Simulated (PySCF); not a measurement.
**NMR shielding calculation, with input and output: CHO$_{3}$ (charge −1)**

The run: NMR shielding calculation of CHO$_{3}$, charge −1. Method and program: GIAO B3LYP/pcSseg-1 NMR shielding, non-relativistic, gas phase (PySCF 2.14.0).

The geometry comes from this level: GFN2-xTB, MD frame at 3900 fs, 500 K. Figures and captions count atoms from 1; the log counts them from 0 in places.

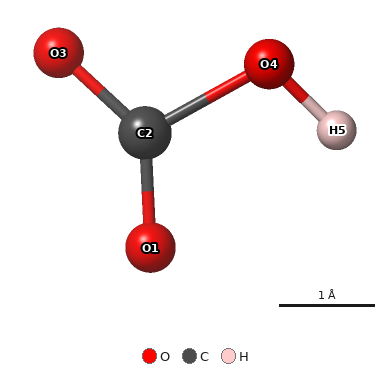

Figure 1. The structure (ball-and-stick view, seen on its broad side; atoms are numbered from 1 in the order of the input). Bond lengths as drawn: C–O 1.21 to 1.52 Å and H–O 1.01 Å.

**Results in brief**

- outcome: converged
- total energy: −264.429084 hartree
- HOMO: −0.73 eV
- LUMO: 6.13 eV
- isotropic shielding, O: 93.3 to 120.0 ppm
- isotropic shielding, C: 21.1 ppm
- isotropic shielding, H: 29.2 ppm
- hardware: 1 CPU thread, shared host
- wall time: 1.7 s
- peak memory: 0.34 GiB

**Input**
```
{"job": {"kind": "nmr", "xc": "B3LYP", "basis": "pcSseg-1", "pop": false}, "charge": -1, "multiplicity": 1}
O     -3.846105     6.117734    -1.710388
C     -3.722746     5.704858    -0.580404
O     -4.131114     4.691848     0.031003
O     -3.000247     6.615099     0.393249
H     -2.960504     7.506024    -0.074625
```

The first line tells a small driver script what to run in PySCF; the rest is the geometry in Å.

Command:
```bash
OMP_NUM_THREADS=1 python <driver script> task.json out
```

**Output**
```
coarse grid: 4968 points
cycle   1  E = -264.0879208011  dE =  6.230e-01  |g| = 1.270e+00  |ddm| = 1.995e+00
cycle   2  E = -263.6621126767  dE =  4.258e-01  |g| = 2.012e+00  |ddm| = 1.851e+00
cycle   3  E = -264.3583743556  dE = -6.963e-01  |g| = 2.312e-01  |ddm| = 1.220e+00
cycle   4  E = -264.3665395101  dE = -8.165e-03  |g| = 1.090e-01  |ddm| = 1.932e-01
cycle   5  E = -264.3683912280  dE = -1.852e-03  |g| = 3.098e-02  |ddm| = 6.946e-02
cycle   6  E = -264.3685678827  dE = -1.767e-04  |g| = 8.787e-03  |ddm| = 2.219e-02
cycle   7  E = -264.3685802013  dE = -1.232e-05  |g| = 2.879e-03  |ddm| = 6.081e-03
cycle   8  E = -264.3685816888  dE = -1.487e-06  |g| = 1.479e-04  |ddm| = 1.723e-03
final grid: 50208 points
cycle   9  E = -264.4290812514  dE = -1.337e-05  |g| = 3.726e-03  |ddm| = 7.337e-03
cycle  10  E = -264.4290781723  dE =  3.079e-06  |g| = 5.615e-03  |ddm| = 4.157e-03
cycle  11  E = -264.4290834904  dE = -5.318e-06  |g| = 2.315e-04  |ddm| = 2.639e-03
cycle  12  E = -264.4290834964  dE = -6.062e-09  |g| = 1.440e-04  |ddm| = 2.069e-04
cycle  13  E = -264.4290834999  dE = -3.439e-09  |g| = 4.737e-05  |ddm| = 1.054e-04
cycle  14  E = -264.4290835003  dE = -3.750e-10  |g| = 1.096e-05  |ddm| = 3.201e-05
```

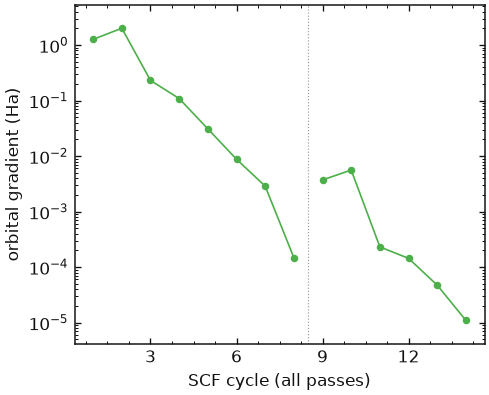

Figure 2. Convergence of the self-consistent field: orbital gradient against the SCF cycle. The dotted line marks the change from a coarse to the final integration grid. The first 8 cycles use a coarse grid, the final grid takes over at cycle 9, and the field converges after 14 cycles in all.

```
converged SCF energy = -264.4290835003

GIAO shielding tensors (ppm)
atom      isotropic    diamagn.    paramagn.     s11        s22        s33       span
  0 O       97.746     400.281    -302.536    -18.342    100.722    210.858    229.200
  1 C       21.116     243.391    -222.276    -78.468     19.571    122.244    200.712
  2 O       93.291     409.962    -316.671    -36.064     64.253    251.685    287.750
  3 O      120.041     376.230    -256.190     12.703     53.278    294.140    281.437
  4 H       29.163      25.899       3.264     26.012     26.530     34.948      8.936
```

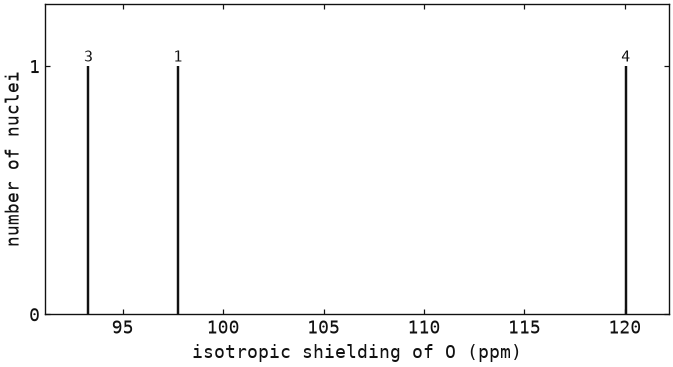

Figure 3. Isotropic shieldings of the oxygen nuclei in this fixed geometry, labelled by atom number; shielding grows to the right, so chemical shift grows to the left. The least shielded is O3 (93.3 ppm), the most shielded O4 (120.0 ppm).

Hardware used: one thread of AMD EPYC 7B13. The machine was shared with other jobs.
